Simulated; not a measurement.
CH2NOP (SMILES O=C=NP)

Input

```
crystal:
  periodic: [false, false, false]
  atoms:
    - {symbol: O, position_ang: [1.232669, -2.073979, 1.254807]}
    - {symbol: C, position_ang: [0.766618, -1.160338, 0.703122]}
    - {symbol: N, position_ang: [0.376902, -0.185941, 0.124449]}
    - {symbol: P, position_ang: [-1.036554, 0.580446, -0.432358]}
    - {symbol: H, position_ang: [-0.568142, 0.890842, -1.738134]}
    - {symbol: H, position_ang: [-0.729492, 1.884870, 0.042013]}
basis:
  gaussian: {orbitals: def2-TZVPP}
hamiltonian: {xc: pbe0, dispersion: d4}
output: {orbitals: {seedname: orbitals}}
```

Launched as:

```sh
dft run in.yaml --threads 2 --pin off --events-out ev --progress --plain --max-ram 4352MiB
```

Geometry: PBE0-D4/def2-TZVP.

Theory: RKS PBE0-D4/def2-TZVPP.

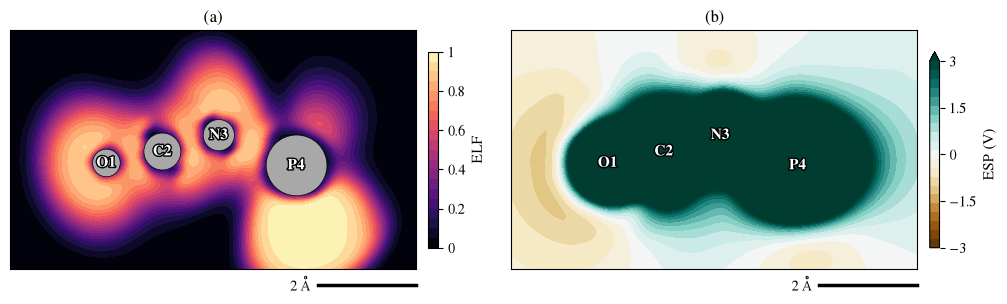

Figure 1. (a) ELF; (b) electrostatic potential on the plane of atoms C2, N3 and P4. Grey discs cover the atomic cores in the ELF map.

Question: What do the fields say about this system?

Answer: Atoms in the plane: O, C, N and P.
C–O (1.16 Å): the ELF peaks at about 0.85 between the atoms (a short, multiple covalent bond).
C–N (1.20 Å): the ELF peaks at about 0.85 between the atoms (a multiple bond).
P–N (1.70 Å): the ELF peaks at about 0.90 between the atoms; a shared but strongly polarised pair.
The ELF also peaks beside P4, O1 and N3, away from the bonds: lone-pair regions.
In this plane, outside the dense part of the molecule, the potential is most negative (−1.1 V) near O1.

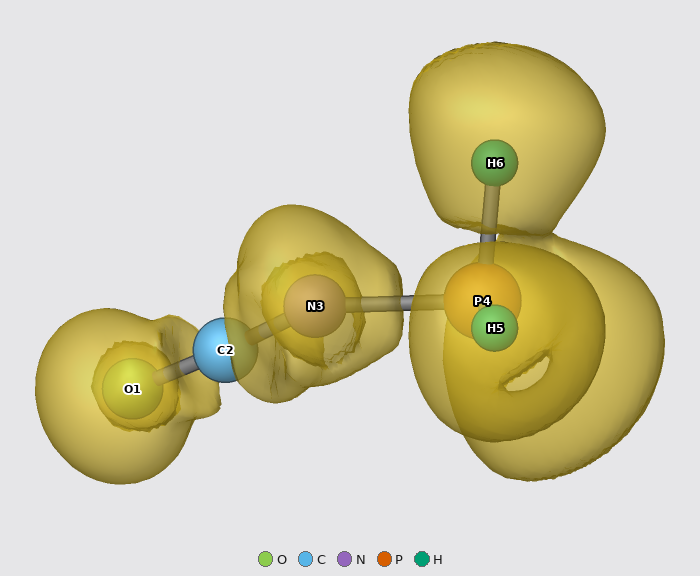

Figure 2. Isosurface of the electron localisation function at 0.75 (yellow), seen at a tilt. Only the valence region is drawn (cores and ρ < 0.01 e/Å³ removed).

Question: Where are the electrons localised?

Answer: The ELF exceeds this value in one region on N in which the atom's valence shell and bonds are merged, one region on O in which the atom's valence shell and bonds are merged and one joined region spread over several atoms (H, P), in which their bonds and any lone pairs are merged.

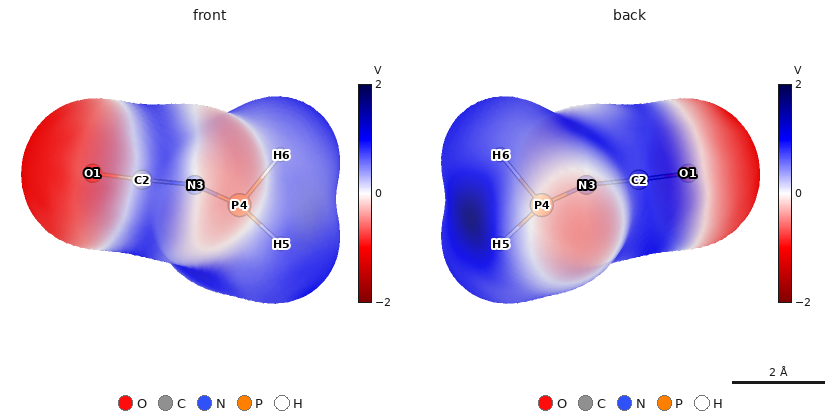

Figure 3. The electrostatic potential painted on the density surface at 0.002 e/bohr³, seen from the front and from behind; red is negative and blue positive.

Question: Which sites attract a positive test charge, and which a negative one?

Answer: A positive charge is drawn to the negative regions and a negative charge to the positive ones. The most negative region (about −1.0 V) lies over O1, the most positive (about +1.6 V) over P4. O1 is a likely acceptor of a hydrogen bond.

Run time: a run of the PBE0-D4/def2-TZVPP single point behind this (6 atoms in its input) took 1.9 s of wall time on 2 threads of Arm Neoverse V1. The host was shared, and the program was a development build.
